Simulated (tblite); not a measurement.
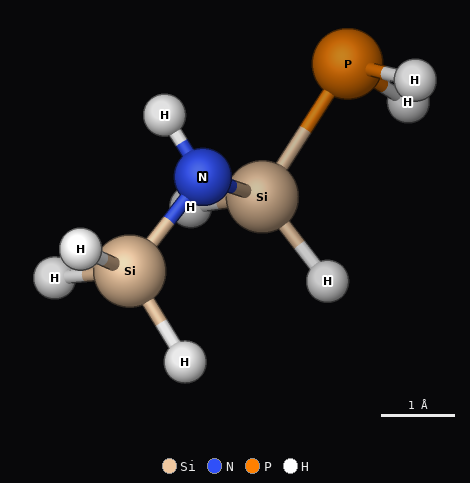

*The starting structure (ball-and-stick view, seen at an oblique angle).*

# Geometry relaxation, with input and output: Si2PNH8

- system: Si2PNH8
- method: GFN2-xTB geometry optimisation, gas phase (tblite 0.8.0)

## The input
```
{"job": {"xc": "GFN2-xTB", "basis": "xTB", "kind": "relax"}, "charge": 0, "multiplicity": 1}
Si    -2.004800     0.154200     0.318700
N     -0.448400     0.766300     0.147500
Si     0.626700    -0.496900    -0.225000
P      2.571900     0.499600    -0.518600
H     -2.451800    -0.402900    -0.972300
H     -2.886100     1.305600     0.649400
H     -2.068600    -0.850500     1.396200
H     -0.418400     1.460800    -0.577300
H      0.716500    -1.466600     0.885000
H      0.214100    -1.123700    -1.501400
H      3.365500    -0.677300    -0.474500
H      2.784600     0.830700     0.846300
```

The first line tells a small driver script what to run in tblite; the rest is the geometry in Å.

Run on 1 CPU thread, shared host.

Run as:
```bash
OMP_NUM_THREADS=1 python <driver script> task.json out
```

## Output
```
step      E/eV     max force
  0    -353.84546    2.793
  1    -353.97572    0.765
  2    -354.01847    0.577
  3    -354.04483    0.581
  4    -354.09197    0.542
  5    -354.12522    0.400
  6    -354.14669    0.329
  7    -354.16137    0.400
  8    -354.18371    0.513
  9    -354.21351    0.531
 10    -354.23758    0.398
 11    -354.25047    0.296
 12    -354.25609    0.176
 13    -354.25886    0.178
 14    -354.26119    0.239
 15    -354.26322    0.118
 16    -354.26579    0.191
 17    -354.26817    0.207
 18    -354.27083    0.175
 19    -354.27285    0.119
 20    -354.27445    0.133
 21    -354.27597    0.121
 22    -354.27757    0.125
 23    -354.27888    0.102
 24    -354.28004    0.090
 25    -354.28142    0.106
 26    -354.28315    0.153
 27    -354.28498    0.132
 28    -354.28652    0.090
 29    -354.28759    0.079
 30    -354.28840    0.104
 31    -354.28914    0.105
 32    -354.28985    0.087
 33    -354.29057    0.097
 34    -354.29124    0.069
 35    -354.29172    0.061
 36    -354.29199    0.038
 37    -354.29220    0.048
 38    -354.29246    0.054
 39    -354.29273    0.061
 40    -354.29292    0.040
 41    -354.29303    0.026
 42    -354.29313    0.031
 43    -354.29329    0.044
 44    -354.29348    0.049
 45    -354.29361    0.029
 46    -354.29366    0.015
 47    -354.29368    0.017
 48    -354.29372    0.026
 49    -354.29377    0.030
 50    -354.29382    0.023
 51    -354.29385    0.015
 52    -354.29387    0.012
 53    -354.29388    0.015
 54    -354.29390    0.018
 55    -354.29392    0.014
 56    -354.29394    0.007
 57    -354.29394    0.007
 58    -354.29395    0.007
 59    -354.29395    0.009
 60    -354.29397    0.013
 61    -354.29399    0.014
 62    -354.29401    0.011
 63    -354.29403    0.010
 64    -354.29404    0.010
 65    -354.29405    0.012
 66    -354.29408    0.017
 67    -354.29413    0.022
 68    -354.29419    0.019
 69    -354.29423    0.011
 70    -354.29425    0.010
 71    -354.29426    0.010
 72    -354.29429    0.017
 73    -354.29436    0.023
 74    -354.29445    0.025
 75    -354.29453    0.017
 76    -354.29457    0.015
 77    -354.29459    0.013
 78    -354.29461    0.012
 79    -354.29465    0.018
 80    -354.29471    0.022
 81    -354.29476    0.017
 82    -354.29478    0.010
 83    -354.29479    0.009
 84    -354.29479    0.006
 85    -354.29480    0.005
 86    -354.29480    0.009
 87    -354.29481    0.009
 88    -354.29482    0.008
 89    -354.29482    0.004
 90    -354.29482    0.004
 91    -354.29482    0.004
 92    -354.29482    0.004
 93    -354.29482    0.002
```

## Trajectory as extended XYZ (Å, eV, eV/Å), 9 of the 12 frames kept, from step=0 to step=93
```
12
Properties=species:S:1:pos:R:3:forces:R:3 step=0 energy=-353.84546
Si   -2.0048    0.1542    0.3187   -2.7410  -0.1770   0.5050
N    -0.4484    0.7663    0.1475    0.7340   0.6120  -0.0410
Si    0.6267   -0.4969   -0.2250    1.0970  -1.1460  -0.1630
P     2.5719    0.4996   -0.5186    0.9560  -0.0110   0.3680
H    -2.4518   -0.4029   -0.9723   -0.0600  -0.0860   0.2080
H    -2.8861    1.3056    0.6494    0.3080  -0.2850  -0.0810
H    -2.0686   -0.8505    1.3962    0.1410   0.2270  -0.2990
H    -0.4184    1.4608   -0.5773    0.1340   0.5560   0.0940
H     0.7165   -1.4666    0.8850   -0.2440   0.1420  -0.2200
H     0.2141   -1.1237   -1.5014    0.2050  -0.1440   0.2000
H     3.3655   -0.6773   -0.4745   -0.4520   0.5870   0.0780
H     2.7846    0.8307    0.8463   -0.0770  -0.2760  -0.6490
12
Properties=species:S:1:pos:R:3:forces:R:3 step=8 energy=-354.18371
Si   -2.1366    0.1863    0.3130   -0.3000  -0.0850   0.0110
N    -0.4976    0.6646    0.0586   -0.0040   0.2590   0.1230
Si    0.7159   -0.5051   -0.2594    0.0720  -0.2960  -0.1310
P     2.6646    0.5568   -0.5609    0.0030  -0.3360   0.3870
H    -2.5655   -0.4565   -0.9370   -0.2290   0.0590   0.0900
H    -2.9271    1.3777    0.6728    0.2050  -0.2120  -0.1030
H    -2.0656   -0.8232    1.3698   -0.0920   0.1100  -0.0070
H    -0.3745    1.5383   -0.4201    0.0390   0.2420   0.0510
H     0.6664   -1.4593    0.8547    0.0910   0.0700   0.0030
H     0.3397   -1.2280   -1.4804    0.2010  -0.1250  -0.1090
H     3.3695   -0.6362   -0.4401   -0.0090   0.1670  -0.1720
H     2.8120    0.7837    0.8029    0.0250   0.1460  -0.1430
12
Properties=species:S:1:pos:R:3:forces:R:3 step=25 energy=-354.28142
Si   -2.1992    0.1789    0.2843   -0.0190   0.0210  -0.0100
N    -0.5441    0.5687   -0.0463    0.0590   0.0210   0.0360
Si    0.7340   -0.5589   -0.2866    0.0640  -0.0730  -0.0390
P     2.6471    0.5793   -0.5404    0.0060  -0.0570   0.0890
H    -2.8252   -0.4361   -0.8863   -0.0020  -0.0170  -0.0310
H    -2.8420    1.4440    0.6206   -0.0160   0.0500   0.0200
H    -2.1902   -0.7663    1.3961   -0.0370  -0.0210   0.0300
H    -0.3246    1.5354   -0.2128   -0.0320   0.0680  -0.0360
H     0.7206   -1.4642    0.8658    0.0340  -0.0500   0.0090
H     0.5584   -1.3306   -1.5241   -0.0230  -0.0370   0.0000
H     3.4167   -0.5718   -0.5042   -0.0210   0.0940  -0.0280
H     2.8497    0.8209    0.8078   -0.0130   0.0010  -0.0400
12
Properties=species:S:1:pos:R:3:forces:R:3 step=33 energy=-354.29057
Si   -2.2060    0.1920    0.2871   -0.0010  -0.0020  -0.0060
N    -0.5323    0.5319   -0.0099    0.0340   0.0910  -0.0030
Si    0.7433   -0.5972   -0.2759   -0.0060  -0.0010  -0.0270
P     2.6130    0.6068   -0.5232    0.0460   0.0170   0.0070
H    -2.8341   -0.4123   -0.8887   -0.0120   0.0060  -0.0370
H    -2.7965    1.4873    0.6090   -0.0390   0.0230   0.0060
H    -2.2646   -0.7491    1.3991    0.0030  -0.0270   0.0500
H    -0.3263    1.4909   -0.2459    0.0190  -0.0580   0.0140
H     0.7804   -1.5184    0.8621   -0.0260  -0.0300   0.0150
H     0.5519   -1.3501   -1.5233    0.0090  -0.0390   0.0130
H     3.4337   -0.5044   -0.5407    0.0000   0.0320  -0.0180
H     2.8388    0.8218    0.8242   -0.0280  -0.0110  -0.0130
12
Properties=species:S:1:pos:R:3:forces:R:3 step=50 energy=-354.29382
Si   -2.2037    0.2004    0.2873    0.0030   0.0010  -0.0010
N    -0.5237    0.5208   -0.0041    0.0060  -0.0050  -0.0030
Si    0.7441   -0.6183   -0.2739   -0.0050  -0.0080   0.0020
P     2.5898    0.6258   -0.5199   -0.0030   0.0200  -0.0100
H    -2.8299   -0.3894   -0.8991    0.0000  -0.0030   0.0020
H    -2.7971    1.4975    0.6066    0.0020   0.0010   0.0000
H    -2.2750   -0.7368    1.4058    0.0010  -0.0020  -0.0080
H    -0.3004    1.4751   -0.2383   -0.0040   0.0060   0.0030
H     0.7710   -1.5407    0.8659   -0.0020   0.0040  -0.0020
H     0.5642   -1.3913   -1.5114   -0.0040  -0.0010   0.0090
H     3.4477   -0.4531   -0.5756    0.0050  -0.0150  -0.0080
H     2.8141    0.8093    0.8306    0.0010   0.0020   0.0150
12
Properties=species:S:1:pos:R:3:forces:R:3 step=59 energy=-354.29395
Si   -2.2023    0.2007    0.2853   -0.0010  -0.0020  -0.0020
N    -0.5230    0.5220   -0.0069    0.0010  -0.0010   0.0010
Si    0.7440   -0.6184   -0.2724   -0.0050  -0.0050   0.0000
P     2.5874    0.6288   -0.5185   -0.0020   0.0080  -0.0030
H    -2.8291   -0.3908   -0.8998    0.0000   0.0030  -0.0020
H    -2.7934    1.4980    0.6068   -0.0040   0.0010   0.0000
H    -2.2729   -0.7392    1.4012    0.0000  -0.0020   0.0000
H    -0.2982    1.4774   -0.2348   -0.0020   0.0020   0.0000
H     0.7689   -1.5394    0.8687    0.0030   0.0040   0.0030
H     0.5615   -1.3960   -1.5063    0.0000   0.0010   0.0030
H     3.4446   -0.4507   -0.5825    0.0060  -0.0050  -0.0010
H     2.8138    0.8070    0.8332    0.0040  -0.0050   0.0000
12
Properties=species:S:1:pos:R:3:forces:R:3 step=67 energy=-354.29413
Si   -2.2031    0.1990    0.2808   -0.0030   0.0100   0.0100
N    -0.5240    0.5265   -0.0060   -0.0090   0.0020   0.0000
Si    0.7431   -0.6144   -0.2673    0.0100   0.0120   0.0100
P     2.5888    0.6311   -0.5177    0.0000  -0.0220  -0.0040
H    -2.8279   -0.3871   -0.9078    0.0010  -0.0010  -0.0050
H    -2.7998    1.4934    0.6070    0.0030  -0.0100   0.0000
H    -2.2689   -0.7477    1.3915   -0.0060   0.0020  -0.0040
H    -0.3014    1.4833   -0.2304    0.0040  -0.0040  -0.0020
H     0.7727   -1.5257    0.8814    0.0010  -0.0020   0.0010
H     0.5539   -1.4007   -1.4939    0.0050  -0.0020  -0.0050
H     3.4435   -0.4512   -0.5980   -0.0120   0.0140  -0.0020
H     2.8243    0.7928    0.8344    0.0060   0.0010   0.0010
12
Properties=species:S:1:pos:R:3:forces:R:3 step=84 energy=-354.29479
Si   -2.2155    0.1974    0.2629   -0.0010   0.0000  -0.0020
N    -0.5321    0.5288    0.0075    0.0010   0.0000   0.0020
Si    0.7459   -0.6056   -0.2270    0.0000  -0.0010   0.0010
P     2.5806    0.6476   -0.5113    0.0010   0.0020  -0.0020
H    -2.8230   -0.3565   -0.9504   -0.0010  -0.0010   0.0020
H    -2.8167    1.4826    0.6134    0.0000   0.0020   0.0000
H    -2.2987   -0.7758    1.3486    0.0000  -0.0030  -0.0030
H    -0.3088    1.4857   -0.2161    0.0000   0.0010   0.0000
H     0.7925   -1.4911    0.9414   -0.0040  -0.0020   0.0020
H     0.5620   -1.4236   -1.4343   -0.0010   0.0040   0.0030
H     3.4210   -0.4323   -0.6919    0.0060  -0.0010   0.0000
H     2.8941    0.7422    0.8313   -0.0020   0.0000  -0.0030
12
Properties=species:S:1:pos:R:3:forces:R:3 step=93 energy=-354.29482
Si   -2.2156    0.1973    0.2621    0.0000  -0.0010  -0.0010
N    -0.5318    0.5302    0.0109    0.0000   0.0000   0.0000
Si    0.7459   -0.6048   -0.2236   -0.0010  -0.0020  -0.0010
P     2.5808    0.6471   -0.5126    0.0010   0.0010   0.0000
H    -2.8216   -0.3556   -0.9524   -0.0010   0.0010   0.0000
H    -2.8177    1.4819    0.6138    0.0000  -0.0010   0.0000
H    -2.2993   -0.7795    1.3445    0.0000   0.0000   0.0000
H    -0.3095    1.4864   -0.2167    0.0010   0.0010   0.0010
H     0.7901   -1.4899    0.9453    0.0000   0.0000   0.0010
H     0.5610   -1.4225   -1.4307   -0.0010   0.0000   0.0010
H     3.4218   -0.4321   -0.6958    0.0000  -0.0010   0.0010
H     2.8972    0.7409    0.8293    0.0000   0.0010  -0.0010
```

## Results in brief

```json
{"quantity": "outcome", "value": "converged"}
{"quantity": "total energy", "value": "−354.2948 eV"}
{"quantity": "peak memory", "value": "0.18 GiB"}
```

The GFN2-xTB geometry optimisation behind this (12 atoms in its input) took 0.5 s (wall time) on one thread of Arm Neoverse V1. The machine was shared with other jobs.
